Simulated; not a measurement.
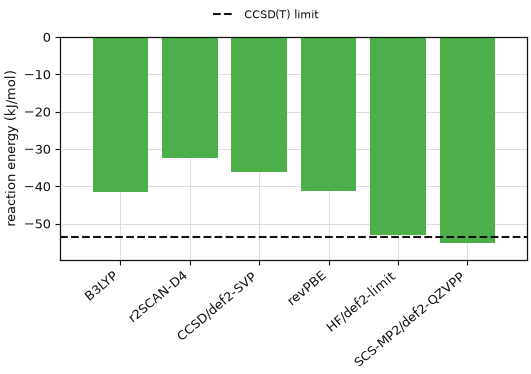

Electronic reaction energy of C₂H₆FNO (NC(F)CO) + H₂ ([H][H]) → C₂H₇NO (NCCO) + HF (F) (SMILES in brackets) at several levels (functionals in def2-TZVPP unless a basis is named), isolated molecules at PBE0-D4 triple-zeta geometries, minima by their frequencies, no zero-point or thermal terms. The line is frozen-core CCSD(T) at the basis limit (MP2 extrapolated from triple and quadruple zeta, plus CCSD(T) less MP2 in a smaller set). No dispersion term is added to B3LYP and revPBE. The distance of CCSD/def2-SVP and SCS-MP2/def2-QZVPP to the limit includes basis error.

Q: Which level comes closest to the line (CCSD(T) limit), and which misses most?

A: Closest HF/def2-limit (−53.1 kJ/mol), against −53.5 kJ/mol; farthest r2SCAN-D4 (−32.3 kJ/mol).

Q: Give the values.

A:
| level | kJ/mol | less CCSD(T) limit |
| --- | --- | --- |
| B3LYP | −41.4 | 12.1 |
| r2SCAN-D4 | −32.3 | 21.3 |
| CCSD/def2-SVP | −36.2 | 17.3 |
| revPBE | −41.2 | 12.3 |
| HF/def2-limit | −53.1 | 0.4 |
| SCS-MP2/def2-QZVPP | −55.2 | −1.7 |
| CCSD(T) limit | −53.5 | 0.0 |

Caveats: one conformer of each flexible molecule.
